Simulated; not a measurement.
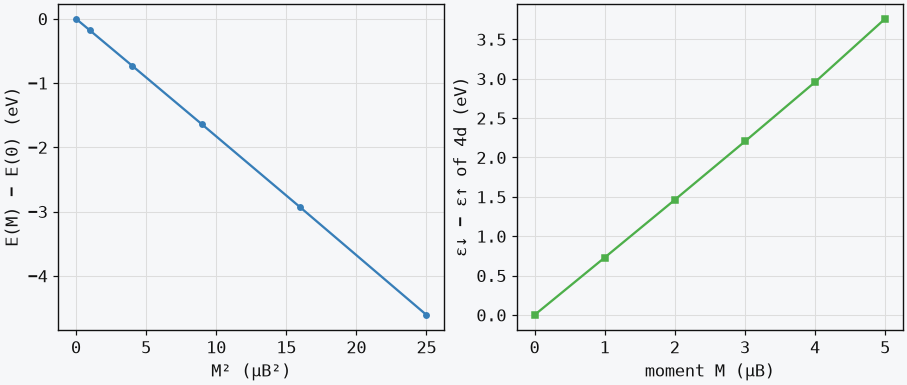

For Tc²⁺ in [Kr] 4d5, the spin moment of the 4d shell is fixed at a series of values. Method: non-relativistic Kohn-Sham, PBE, spin-polarised, spherical densities, point nucleus; computed with the in-house radial solver. The plot shows the energy and the exchange splitting.

### Describe both curves.

The energy falls with the moment, to −4.61 eV at M = 5 μB, the largest moment run, in line with Hund's first rule (at fractional spins the functional's fractional-spin error adds to the fall). A fit E = −I M²/4 gives an exchange integral I of about 0.74 eV, and the exchange splitting grows nearly in proportion to M, to 3.76 eV (0.75 eV per μB).

Cost: 6 timed runs behind this took 0.14 s of wall time each, on one thread (processor not recorded).
